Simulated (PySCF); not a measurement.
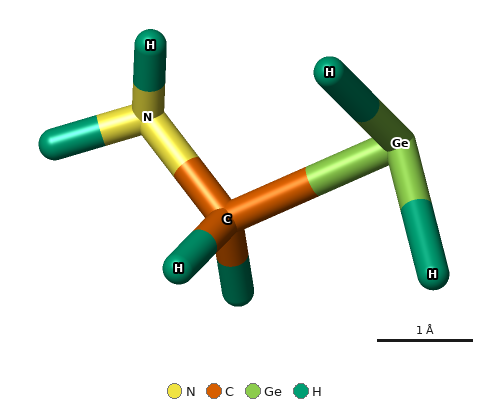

Figure 1. The input geometry (stick view, seen at a tilt). Sticks mark near contacts. Bond lengths as drawn: C–Ge 2.07 Å, C–H 1.10 Å, C–N 1.47 Å, Ge–H 1.72 to 1.74 Å and H–N 1.02 Å.

CH₆GeN (charge −1): single-point calculation

System: CH₆GeN, charge −1.
Method: MP2/aug-cc-pVDZ, RHF (PySCF 2.14.0).

The geometry comes from this level: GFN2-xTB.

**The program's output**
```
PySCF version 2.14.0

[INPUT] num. atoms = 9
[INPUT] num. electrons = 52
[INPUT] charge = -1
[INPUT] spin (= nelec alpha-beta = 2S) = 0
[INPUT] symmetry False subgroup None
[INPUT] Mole.unit = angstrom
[INPUT] Symbol           X                Y                Z      unit          X                Y                Z       unit  Magmom
[INPUT]  1 N     -0.897210000000   0.633630000000  -0.942700000000 AA   -1.695481176221   1.197387164308  -1.781444817627 Bohr   0.0
[INPUT]  2 C      0.206330000000   0.555570000000   0.023260000000 AA    0.389907191282   1.049875143025   0.043955029657 Bohr   0.0
[INPUT]  3 Ge    -0.332650000000  -0.778570000000   1.509020000000 AA   -0.628617395337  -1.471284068803   2.851634516491 Bohr   0.0
[INPUT]  4 H     -1.124400000000  -0.326850000000  -1.189370000000 AA   -2.124808054461  -0.617656983814  -2.247583560774 Bohr   0.0
[INPUT]  5 H     -0.593850000000   1.088530000000  -1.808020000000 AA   -1.122213859073   2.057023578373  -3.416662627736 Bohr   0.0
[INPUT]  6 H      0.350200000000   1.568590000000   0.429880000000 AA    0.661782088823   2.964205501732   0.812355466428 Bohr   0.0
[INPUT]  7 H      1.154760000000   0.282380000000  -0.466220000000 AA    2.182180139603   0.533620863055  -0.881028113795 Bohr   0.0
[INPUT]  8 H     -0.064510000000  -2.114040000000   0.420630000000 AA   -0.121906232296  -3.994956616376   0.794875499776 Bohr   0.0
[INPUT]  9 H      1.301340000000  -0.909240000000   2.023520000000 AA    2.459176194941  -1.718214581500   3.823898607580 Bohr   0.0

nuclear repulsion = 174.968549272576
number of shells = 55
number of NR pGTOs = 222
number of NR cGTOs = 136
basis = aug-cc-pvdz
ecp = {}

******** <class 'pyscf.scf.hf.RHF'> ********
method = RHF
initial guess = minao
damping factor = 0
level_shift factor = 0
DIIS = <class 'pyscf.scf.diis.CDIIS'>
diis_start_cycle = 1
diis_space = 8
diis_damp = 0
SCF conv_tol = 1e-08
SCF conv_tol_grad = None
SCF max_cycles = 60
direct_scf = True
direct_scf_tol = 1e-10
Set gradient conv threshold to 0.0001
Initial guess from minao.
init E= -2170.31904735988
  HOMO = -0.181653918546964  LUMO = 0.0232679387332886  gap/eV = 5.57621
cycle= 1 E= -2171.07105626016  delta_E= -0.752  |g|= 0.301  |ddm|= 2.99
  HOMO = -0.0607812278253741  LUMO = 0.132170582485164  gap/eV = 5.25049
cycle= 2 E= -2171.10679115556  delta_E= -0.0357  |g|= 0.0974  |ddm|= 0.65
  HOMO = -0.0927368701406106  LUMO = 0.135665394415416  gap/eV = 6.21514
cycle= 3 E= -2171.10994831506  delta_E= -0.00316  |g|= 0.036  |ddm|= 0.179
  HOMO = -0.0922352838232126  LUMO = 0.13554349119438  gap/eV = 6.19818
cycle= 4 E= -2171.11050916289  delta_E= -0.000561  |g|= 0.00975  |ddm|= 0.0794
  HOMO = -0.0913446709680552  LUMO = 0.135061266139196  gap/eV = 6.16082
cycle= 5 E= -2171.1105626849  delta_E= -5.35e-05  |g|= 0.00291  |ddm|= 0.0298
  HOMO = -0.0916072691573335  LUMO = 0.134996828719109  gap/eV = 6.16621
cycle= 6 E= -2171.11057048108  delta_E= -7.8e-06  |g|= 0.000818  |ddm|= 0.0162
  HOMO = -0.0915655077688955  LUMO = 0.134970231915272  gap/eV = 6.16435
cycle= 7 E= -2171.11057161102  delta_E= -1.13e-06  |g|= 0.000211  |ddm|= 0.00883
  HOMO = -0.0915885931937543  LUMO = 0.134965050521868  gap/eV = 6.16484
cycle= 8 E= -2171.11057169568  delta_E= -8.47e-08  |g|= 6.27e-05  |ddm|= 0.003
  HOMO = -0.0915876695677027  LUMO = 0.134964093939991  gap/eV = 6.16479
cycle= 9 E= -2171.11057170184  delta_E= -6.15e-09  |g|= 2.44e-05  |ddm|= 0.000704
  HOMO = -0.0915837429108586  LUMO = 0.13496390614127  gap/eV = 6.16468
```

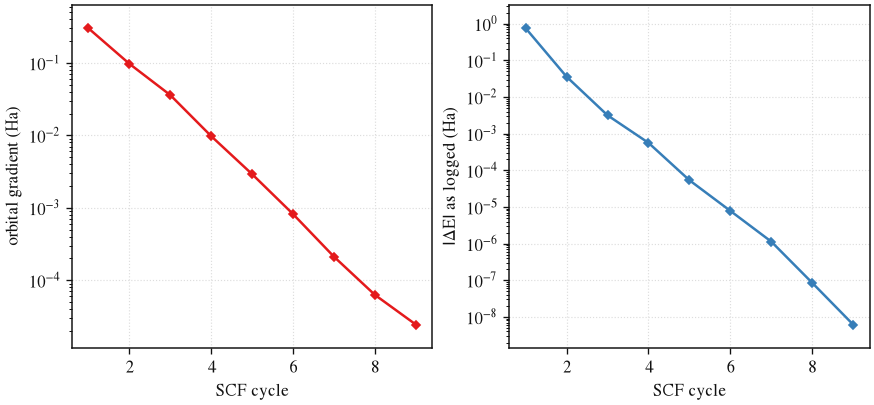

Figure 2. Convergence of the self-consistent field: orbital gradient and size of the energy change against the SCF cycle. The residual falls at every step.

```
Extra cycle  E= -2171.11057170241  delta_E= -5.76e-10  |g|= 1.35e-05  |ddm|= 0.000165
converged SCF energy = -2171.11057170241

******** <class 'pyscf.mp.mp2.RMP2'> ********
nocc = 15, nmo = 125
frozen orbitals 11

E(RMP2) = -2171.59249401203  E_corr = -0.481922309617379
E(SCS-RMP2) = -2171.5914626869  E_corr = -0.480890984484142
E_corr(same-spin) = -0.112402831219284
E_corr(oppo-spin) = -0.369519478398095
total energy: -2171.59249401 hartree
```

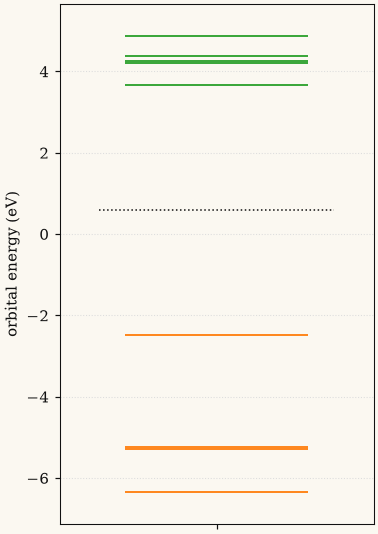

Figure 3. Orbital energies near the frontier (SCF reference); the dotted line parts filled from empty levels, and levels within 0.02 eV of each other stand side by side. Highest filled −2.49 eV, lowest empty 3.67 eV, 6.16 eV apart.

The run was set up as follows.

**Input (run.py)**
```python
# N[CH2][GeH2-]
from pyscf import gto, scf, mp

mol = gto.M(
    atom=[
    ('N', (-0.897210, 0.633630, -0.942700)),
    ('C', (0.206330, 0.555570, 0.023260)),
    ('Ge', (-0.332650, -0.778570, 1.509020)),
    ('H', (-1.124400, -0.326850, -1.189370)),
    ('H', (-0.593850, 1.088530, -1.808020)),
    ('H', (0.350200, 1.568590, 0.429880)),
    ('H', (1.154760, 0.282380, -0.466220)),
    ('H', (-0.064510, -2.114040, 0.420630)),
    ('H', (1.301340, -0.909240, 2.023520)),
],
    charge=-1,
    max_memory=40,
    spin=0,
    basis='aug-cc-pvdz',
    verbose=4,
)

mf = scf.RHF(mol)
mf.max_cycle = 60
mf.conv_tol = 1e-08
mf.direct_scf_tol = 1e-10
mf.kernel()

pt = mp.MP2(mf, frozen=11).run()
e_final = pt.e_tot
print(f'total energy: {e_final:.8f} hartree')
```

Command:
```bash
OMP_NUM_THREADS=1 python run.py
```

**Results in brief**

- outcome: converged
- total energy: −2171.592494 hartree
- SCF energy: −2171.110572 hartree
- correlation energy: −0.481922 hartree
- basis functions: 136
- HOMO of the SCF reference: −2.49 eV
- LUMO of the SCF reference: 3.67 eV
- hardware: 1 thread of Arm Neoverse V1, 24 GiB of memory available, shared host
- wall time: 43 s
- peak memory: 0.44 GiB

Also noted for this run: dipole of an ion depends on the origin.
